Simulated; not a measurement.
## Correcting a cheap level on molecular compounds of Sc

The vertical ionisation energy (cation less neutral) in eV of 6 molecular compounds of Sc: x at MP2/def2-TZVPP, y at CCSD(T)/def2-TZVPP. Shapes, held fixed at every level: PBE0-D4/def2-TZVP. Flexible molecules stand in one conformer, not always the lowest. Programs: an electronic-structure code.

| molecule | x (eV) | y (eV) |
| --- | --- | --- |
| C2H10N3Sc (SMILES C[N](C)[Sc]([NH2])[NH2]) | 8.11 | 7.86 |
| C2H9FNOScSi (SMILES C[N](C)[Sc]([F])[O][SiH3]) | 8.68 | 8.43 |
| ScSiNH6O2 (SMILES [NH2][Sc]([OH])[O][SiH3]) | 9.46 | 9.30 |
| CH6ClOScSi (SMILES [CH3][Sc]([Cl])[O][SiH3]) | 9.64 | 9.56 |
| ScSi2NH8O2 (SMILES [NH2][Sc]([O][SiH3])[O][SiH3]) | 9.66 | ? |
| CH6ClO2ScSi (SMILES C[O][Sc]([Cl])[O][SiH3]) | 11.14 | 10.64 |

Task: Fit y = c + s·x to the known rows and predict y for ScSi2NH8O2.

Result: 
1. Means of the 5 rows: x = 9.4060, y = 9.158.
2. Σ(Δx)² = 5.2711, Σ(Δx·Δy) = 4.8823, so the slope is 4.8823/5.2711 = 0.92624.
3. Intercept: 9.158 − (0.92624) × 9.4060 = 0.446. The largest residual of the fit is 0.19.
4. ScSi2NH8O2: 0.446 + 0.92624 × 9.66 = 9.39 eV.

CCSD(T)/def2-TZVPP gives 9.51 eV, so the prediction is off by -0.12 eV, within the largest residual. Uncorrected, MP2/def2-TZVPP misses it by +0.15 eV, and the other rows by 0.25 on average. The line overshoots: the miss goes from +0.15 to -0.12. Left out in turn, the other rows are missed by 0.23 eV on average, hardly better than no correction. Cations run unrestricted. Outer-core shells of Sc are correlated, in sets that cover them unevenly.

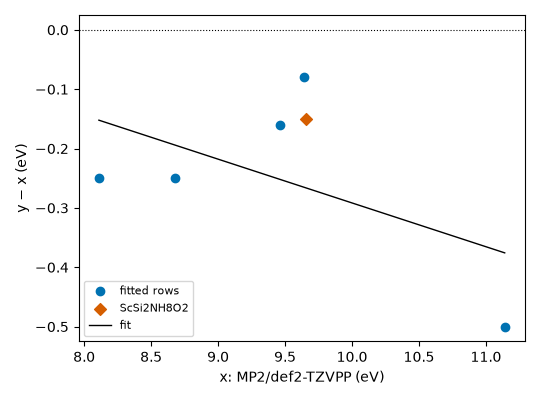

The correction y − x against x, with the fitted line and the withheld molecule.

Time and hardware: 6 timed runs behind this (CCSD(T)/def2-TZVPP single point; inputs of 11 to 16 atoms) took 7 to 25 s of wall time each (median 19 s), on one NVIDIA H100 GPU, with 2 threads of AMD EPYC 7R13. Launch command of the longest: `dft run in.yaml --threads 2 --pin off --events-out ev --progress --plain --max-ram 22528MiB --backend cuda --devices 0, --max-vram 18GiB`. The hosts and some GPUs were shared with other jobs. The program was a development build.
